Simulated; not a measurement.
```sh
dft run in.yaml --threads 2 --pin off --events-out ev --progress --plain --max-ram 4352MiB
```

```yaml
crystal:
  periodic: [false, false, false]
  atoms:
    - {symbol: C, position_ang: [-0.115532, 1.191072, -0.295658]}
    - {symbol: C, position_ang: [0.204109, -0.166531, 0.155057]}
    - {symbol: S, position_ang: [-0.981725, -1.385712, 0.565265]}
    - {symbol: O, position_ang: [0.412682, 1.014559, 1.004358]}
    - {symbol: H, position_ang: [0.533414, 1.722568, -0.999716]}
    - {symbol: H, position_ang: [-1.169281, 1.466321, -0.337771]}
    - {symbol: H, position_ang: [1.172738, -0.539159, -0.185947]}
basis:
  gaussian: {orbitals: "def2-TZVPPD.json"}
total_charge: -1
hamiltonian: {xc: pbe0, dispersion: d4}
output: {orbitals: {seedname: orbitals}}
```

Describe the molecule in this file.

It has 7 atoms: 2 carbon, 3 hydrogen, 1 oxygen and 1 sulfur (C₂H₃OS⁻). This geometry has C1 symmetry.

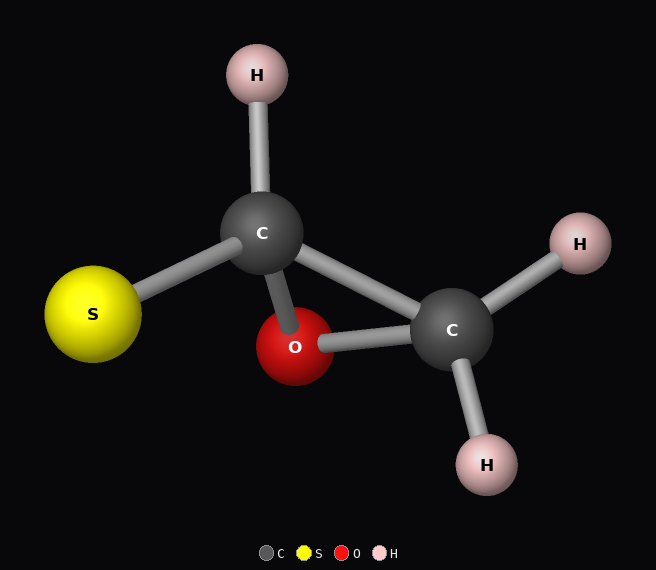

Run time: the PBE0-D4/def2-TZVPPD run behind this (7 atoms in its input) took 2.8 s (wall time) on 2 threads of Arm Neoverse V2. The host was shared, and the program was a development build.
